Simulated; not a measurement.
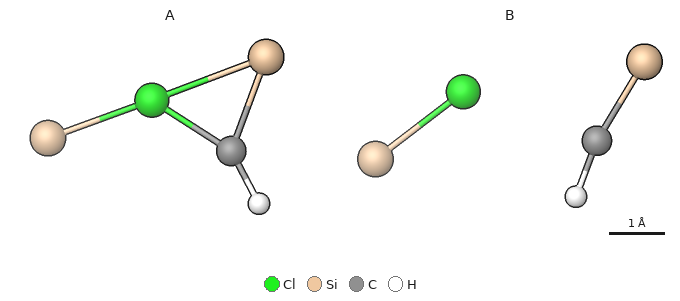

Two geometries of CHClSi$_{2}$, drawn at one scale. One is the start of a relaxation, the other its converged end. The picture is a ball-and-stick view, seen face on.

Method: RKS PBE-D4/def2-SVP. (force threshold 0.03 eV/Å; at most 250 steps)

Question: Which of the two is the end point?

Answer: Structure B is the relaxed one. The largest move after the best rigid fit is that of a Si atom, 0.71 Å. By element the largest moves are Si 0.71 Å, Cl 0.55 Å, C 0.51 Å, H 0.44 Å. Among the contacts that change: Cl–Si 2.255 → 3.386 Å, C–Cl 1.724 → 2.607 Å, C–Si 1.842 → 1.697 Å, C–H 1.084 → 1.097 Å. Bonds break: Cl–Si (2.25 → 3.39 Å), C–Cl (1.72 → 2.61 Å). Among the angles between lasting bonds that change: Si–C–H 131.6° → 169.5°. After 11 geometry steps the energy has fallen by 2.671 eV. Largest force component: 3.2 eV/Å at the start, 0.026 eV/Å at the end. Cost: 16 s on 2 threads of Arm Neoverse V1, on a shared host.
